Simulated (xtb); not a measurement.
## Geometry relaxation of CH$_{3}$ClFOSi (part 1 of 3)

- system: CH$_{3}$ClFOSi, multiplicity 2, SMILES CO[Si](F)Cl
- method: GFN1-xTB (xtb 6.7.1)

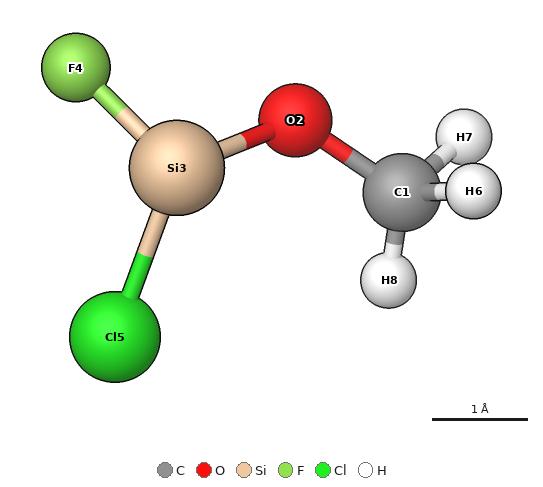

Figure 1. The input geometry (ball-and-stick view, seen at a tilt; atoms are numbered from 1 in the order of the input).

## The input (input.xyz)
```
8
CH3ClFOSi
C     -0.49760    -0.48309     0.89838
O      0.20118    -0.63436    -0.28107
Si     1.03906     0.65360    -1.04427
F      1.36868    -0.00253    -2.38920
Cl    -0.15172     2.18305    -1.31584
H      0.18229    -0.40543     1.81238
H     -0.98094    -1.52091     1.15683
H     -1.18896     0.21964     0.92568
```

Run as:
```bash
xtb input.xyz -o lax --gfn 1 -c 0 --uhf 1 | tee xtb.out
```

## The program's output
```
* xtb version 6.7.1
   ID    Z sym.   atoms
    1    6 C      1
    2    8 O      2
    3   14 Si     3
    4    9 F      4
    5   17 Cl     5
    6    1 H      6-8

           -------------------------------------------------
          |                Calculation Setup                |
           -------------------------------------------------

          program call               : xtb input.xyz -o lax --gfn 1 -c 0 --uhf 1
          coordinate file            : input.xyz
          omp threads                :                     1

           -------------------------------------------------
          |                 G F N 1 - x T B                 |
           -------------------------------------------------

      * Hamiltonian:
        H0-scaling (s, p, d)           1.850000    2.250000    2.000000
        zeta-weighting                 0.000000
      * Dispersion:
        s8                             2.400000
        a1                             0.630000
        a2                             5.000000
        s9                             0.000000
      * Repulsion:
        kExp                           1.500000
        rExp                           1.000000
      * Coulomb:
        alpha                          2.000000
        third order                    atomic
        anisotropic                    false
      * Halogen bond correction:
        rad-scale                      1.300000
        damping                        0.440000

          ...................................................
          :                      SETUP                      :
          :.................................................:
          :  # basis functions                  38          :
          :  # atomic orbitals                  36          :
          :  # shells                           18          :
          :  # electrons                        31          :
          :  # halogen bonds                     1          :
          :  max. iterations                   250          :
          :  Hamiltonian                  GFN1-xTB          :
          :  restarted?                      false          :
          :  GBSA solvation                  false          :
          :  PC potential                    false          :
          :  electronic temp.          300.0000000     K    :
          :  accuracy                    1.0000000          :
          :  -> integral cutoff          0.2500000E+02      :
          :  -> integral neglect         0.1000000E-07      :
          :  -> SCF convergence          0.1000000E-05 Eh   :
          :  -> wf. convergence          0.2000000E-04 e    :
          :  Broyden damping             0.4000000          :
          :  net charge                          0          :
          :  unpaired electrons                  1          :
          ...................................................

 iter      E             dE          RMSdq      gap      omega  full diag
   1    -19.8648869 -0.198649E+02  0.754E+00    5.03       0.0  T
   2    -19.8978563 -0.329694E-01  0.441E+00    4.67       1.0  T
   3    -19.8930328  0.482345E-02  0.122E+00    5.22       1.0  T
   4    -19.8996025 -0.656971E-02  0.329E-01    4.99       1.0  T
   5    -19.9006355 -0.103296E-02  0.575E-02    5.08       1.0  T
   6    -19.9006444 -0.896452E-05  0.250E-02    5.06       1.4  T
   7    -19.9006447 -0.243495E-06  0.111E-03    5.06      31.8  T
   8    -19.9006447 -0.793882E-08  0.487E-04    5.06      72.6  T
   9    -19.9006447 -0.769926E-09  0.713E-05    5.06     495.7  T
  10    -19.9006447 -0.118057E-10  0.273E-05    5.06    1295.3  T

   *** convergence criteria satisfied after 10 iterations ***

         #    Occupation            Energy/Eh            Energy/eV
      -------------------------------------------------------------
         1        2.0000           -0.9153600             -24.9082
       ...           ...                  ...                  ...
        10        2.0000           -0.5292020             -14.4003
        11        2.0000           -0.5104127             -13.8890
        12        2.0000           -0.4851231             -13.2009
        13        2.0000           -0.4754529             -12.9377
        14        2.0000           -0.4616972             -12.5634
        15        2.0000           -0.4575787             -12.4514
        16        1.0000           -0.3345027              -9.1023 (HOMO)
        17                         -0.1486369              -4.0446 (LUMO)
        18                         -0.1170632              -3.1855
        19                         -0.1129334              -3.0731
        20                         -0.0834008              -2.2695
        21                         -0.0704768              -1.9178
       ...                                ...                  ...
        36                          1.0514672              28.6119
      -------------------------------------------------------------
                  HL-Gap            0.1858658 Eh            5.0577 eV
             Fermi-level           -0.3188052 Eh           -8.6751 eV

 SCC (total)                   0 d,  0 h,  0 min,  0.017 sec
 SCC setup                      ...        0 min,  0.000 sec (  1.157%)
 Dispersion                     ...        0 min,  0.000 sec (  0.338%)
 classical contributions        ...        0 min,  0.000 sec (  0.166%)
 integral evaluation            ...        0 min,  0.004 sec ( 25.636%)
 iterations                     ...        0 min,  0.005 sec ( 27.323%)
 molecular gradient             ...        0 min,  0.007 sec ( 43.837%)
 printout                       ...        0 min,  0.000 sec (  1.459%)

         :::::::::::::::::::::::::::::::::::::::::::::::::::::
         ::                     SUMMARY                     ::
         :::::::::::::::::::::::::::::::::::::::::::::::::::::
         :: total energy             -19.786561493172 Eh    ::
         :: gradient norm              0.194402722706 Eh/a0 ::
         :: HOMO-LUMO gap              5.057666697933 eV    ::
         ::.................................................::
         :: SCC energy               -19.900644692808 Eh    ::
         :: -> electrostatic           0.046158405487 Eh    ::
         :: repulsion energy           0.116764831553 Eh    ::
         :: dispersion energy         -0.002681631918 Eh    ::
         :: halogen bond corr.         0.000000000000 Eh    ::
         :: add. restraining           0.000000000000 Eh    ::
         :: total charge               0.000000000000 e     ::
         :::::::::::::::::::::::::::::::::::::::::::::::::::::

      -----------------------------------------------------------
     |                   =====================                   |
     |                        A N C O P T                        |
     |                   =====================                   |
     |               Approximate Normal Coordinate               |
     |                Rational Function Optimizer                |
      -----------------------------------------------------------
      -----------------------------------------------------------
     |                   =====================                   |
     |                        A N C O P T                        |
     |                   =====================                   |
     |               Approximate Normal Coordinate               |
     |                Rational Function Optimizer                |
      -----------------------------------------------------------

          ...................................................
          :                      SETUP                      :
          :.................................................:
          :   optimization level               lax          :
          :   max. optcycles                   200          :
          :   ANC micro-cycles                  20          :
          :   degrees of freedom                18          :
          :.................................................:
          :   RF solver                   davidson          :
          :   write xtbopt.log                true          :
          :   linear?                        false          :
          :   energy convergence         0.2000000E-04 Eh   :
          :   grad. convergence          0.2500000E-02 Eh/α :
          :   maxmium RF displ.          1.0000000          :
          :   Hlow (freq-cutoff)         0.1000000E-01      :
          :   Hmax (freq-cutoff)         5.0000000          :
          :   S6 in model hess.         20.0000000          :
          ...................................................

generating ANC from exact Hessian ...
Using Lindh-Hessian (1995)
 Shifting diagonal of input Hessian by    5.2373077730171703E-003
 Lowest  eigenvalues of input Hessian
    0.000000    0.000000    0.000000    0.000000    0.000000    0.000000
    0.010000    0.015163    0.026989    0.047925    0.064828    0.070069
    0.091936    0.112622    0.155180    0.187917    0.244879    0.414835
 Highest eigenvalues
    0.515519    0.861508    1.079962    1.363738    1.698706    2.031938

........................................................................
.............................. CYCLE    1 ..............................
........................................................................

 iter      E             dE          RMSdq      gap      omega  full diag
   1    -19.9006447 -0.199006E+02  0.774E-06    5.06       0.0  T
   2    -19.9006447 -0.216716E-12  0.183E-06    5.06   19292.8  T
   3    -19.9006447 -0.426326E-13  0.889E-07    5.06   39768.6  T
     SCC iter.                  ...        0 min,  0.002 sec
     gradient                   ...        0 min,  0.007 sec
 * total energy  :   -19.7865615 Eh     change       -0.3410605E-11 Eh
   gradient norm :     0.1944027 Eh/α   predicted     0.0000000E+00 (-100.00%)
   displ. norm   :     0.2460496 α      lambda       -0.3416082E-01
   maximum displ.:     0.1262713 α      in ANC's #16, #12, #7, ...

........................................................................
.............................. CYCLE    2 ..............................
........................................................................

 iter      E             dE          RMSdq      gap      omega  full diag
   1    -19.8980219 -0.198980E+02  0.292E-01    5.18       0.0  T
   2    -19.8983824 -0.360422E-03  0.103E-01    5.18       1.0  T
   3    -19.8984135 -0.311683E-04  0.667E-02    5.13       1.0  T
   4    -19.8984318 -0.182623E-04  0.187E-02    5.13       1.9  T
   5    -19.8984328 -0.958511E-06  0.677E-03    5.13       5.2  T
   6    -19.8984328 -0.222024E-07  0.110E-03    5.13      32.1  T
   7    -19.8984328 -0.126394E-08  0.163E-04    5.13     217.3  T
   8    -19.8984328 -0.677289E-10  0.307E-05    5.13    1149.9  T
     SCC iter.                  ...        0 min,  0.003 sec
     gradient                   ...        0 min,  0.007 sec
 * total energy  :   -19.8076462 Eh     change       -0.2108473E-01 Eh
   gradient norm :     0.0710643 Eh/α   predicted    -0.1811446E-01 ( -14.09%)
   displ. norm   :     0.2245739 α      lambda       -0.7767856E-02
   maximum displ.:     0.1324186 α      in ANC's #3, #4, #2, ...

........................................................................
.............................. CYCLE    3 ..............................
........................................................................

 iter      E             dE          RMSdq      gap      omega  full diag
   1    -19.9033258 -0.199033E+02  0.978E-02    5.17       0.0  T
   2    -19.9034255 -0.997148E-04  0.357E-02    5.13       1.0  T
   3    -19.9034292 -0.372044E-05  0.169E-02    5.10       2.1  T
   4    -19.9034297 -0.486230E-06  0.570E-03    5.09       6.2  T
   5    -19.9034300 -0.312376E-06  0.203E-03    5.09      17.4  T
   6    -19.9034300 -0.240355E-08  0.438E-04    5.09      80.8  T
   7    -19.9034300 -0.123531E-09  0.987E-05    5.09     358.1  T
   8    -19.9034300 -0.205702E-10  0.165E-05    5.09    2146.8  T
     SCC iter.                  ...        0 min,  0.003 sec
     gradient                   ...        0 min,  0.007 sec
 * total energy  :   -19.8127971 Eh     change       -0.5150917E-02 Eh
   gradient norm :     0.0305561 Eh/α   predicted    -0.4079803E-02 ( -20.79%)
   displ. norm   :     0.2942890 α      lambda       -0.3521748E-02
   maximum displ.:     0.1925135 α      in ANC's #3, #2, #4, ...

........................................................................
.............................. CYCLE    4 ..............................
........................................................................

 iter      E             dE          RMSdq      gap      omega  full diag
   1    -19.9037774 -0.199038E+02  0.888E-02    5.10       0.0  T
   2    -19.9038814 -0.103991E-03  0.398E-02    5.04       1.0  T
   3    -19.9038836 -0.219649E-05  0.208E-02    5.03       1.7  T
   4    -19.9038838 -0.235674E-06  0.589E-03    5.01       6.0  T
   5    -19.9038841 -0.236874E-06  0.262E-03    5.01      13.5  T
   6    -19.9038841 -0.248038E-07  0.575E-04    5.01      61.5  T
   7    -19.9038841 -0.418261E-09  0.913E-05    5.01     387.5  T
   8    -19.9038841 -0.177245E-10  0.183E-05    5.01    1930.4  T
     SCC iter.                  ...        0 min,  0.003 sec
     gradient                   ...        0 min,  0.007 sec
 * total energy  :   -19.8153115 Eh     change       -0.2514380E-02 Eh
   gradient norm :     0.0280092 Eh/α   predicted    -0.1913378E-02 ( -23.90%)
   displ. norm   :     0.3535562 α      lambda       -0.2704623E-02
   maximum displ.:     0.2206329 α      in ANC's #2, #3, #4, ...

........................................................................
.............................. CYCLE    5 ..............................
........................................................................
```

Run time: the xtb run behind this (8 atoms in its input) took 0.27 s on one thread of Intel Xeon at 2.7 GHz. The host was shared with other jobs, which can slow a run.
